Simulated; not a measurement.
# NiSi₂/GaP/NiSi₂, plane by plane

A film of GaP between NiSi₂ on both sides, with empty space beyond the electrodes. The atoms were relaxed with PBE.

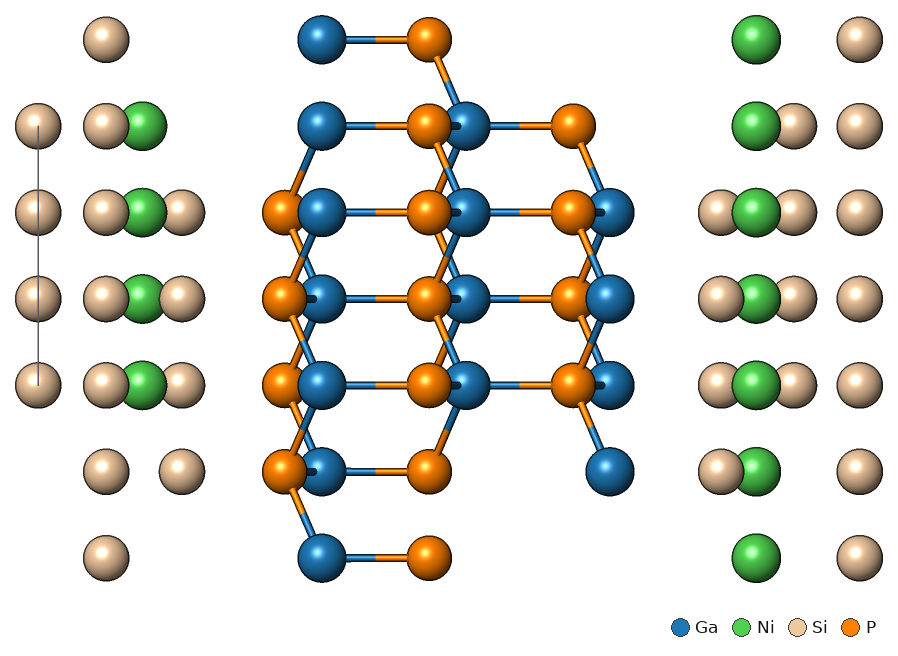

GaP has the zinc-blende structure here. Left to right the picture shows four planes of NiSi₂, six planes that each hold Ga or P, and four planes of NiSi₂. From its first to its last plane the GaP film measures 7.23 Å. Next to it the electrodes' nearest planes stand 2.28 Å away on the left and 2.47 Å on the right. To share one net in the plane, the materials are stretched (+) or compressed (−) along the interface: GaP by −1.4 %.

| plane | atoms | distance to the next (Å) |
| --- | --- | --- |
| 1 | 1 Si | 1.51 |
| 2 | 1 Si | 0.81 |
| 3 | 1 Ni | 0.88 |
| 4 | 1 Si | 2.28 |
| 5 | 1 P | 0.83 |
| 6 | 1 Ga | 2.38 |
| 7 | 1 P | 0.82 |
| 8 | 1 Ga | 2.38 |
| 9 | 1 P | 0.82 |
| 10 | 1 Ga | 2.47 |
| 11 | 1 Si | 0.78 |
| 12 | 1 Ni | 0.84 |
| 13 | 1 Si | 1.46 |
| 14 | 1 Si |  |

The run (relaxation of atoms, PBE, Ga3Si6Ni2P3, 14 atoms, k-mesh 8×8×1, cutoff 420 eV) took 22 s on 8 threads of Arm Neoverse V2, shared host.
